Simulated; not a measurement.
Below: the phonon branches of MgH2 (model cell, started as CdI2 type), space group P-3m1.

Computed with an electronic-structure code: DFT PBEsol, scalar-relativistic, plane waves, PAW. Settings: cutoff 420 eV, 9×9×4 k-mesh, 3×3×2 q-mesh, fixed occupations. The program's warnings: phonon interpolation lacks quadrupole term. The program warns that the interpolation holds no quadrupole term, so branches close to Γ can be off in this crystal. The starting cell was built on a prototype and not taken from a measurement, so the phase need not exist.

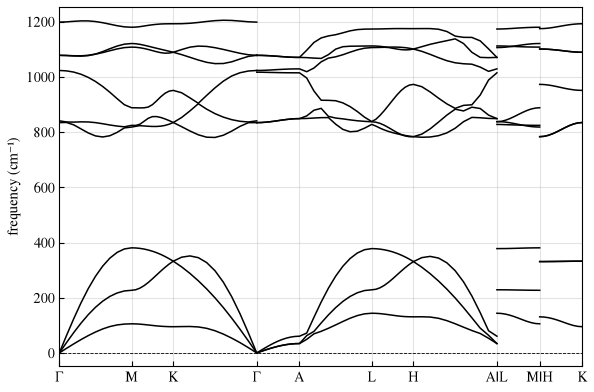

Phonon branches along the path.

Describe the result.

On this path the spectrum ends at 1205 cm⁻¹ (between K and Γ). No branch goes imaginary on this path. With 3 atoms in the cell there are 9 branches, three of them acoustic and zero at Γ. The masses differ by a factor of 24.1 (Mg against H): the 6 top branches, three for each H, split off, and on this path no mode lies between 381 and 780 cm⁻¹.

Run time: 18 s on 4 threads of Arm Neoverse V2, shared host (DFPT phonons, PBEsol, MgH2, 3 atoms, k-mesh 9×9×4, cutoff 420 eV, q-mesh 3×3×2).

[Hosts, paths, dates, database ids (printed as entryN), source tags and the programs' standing remarks are cut or masked in the printed files.]
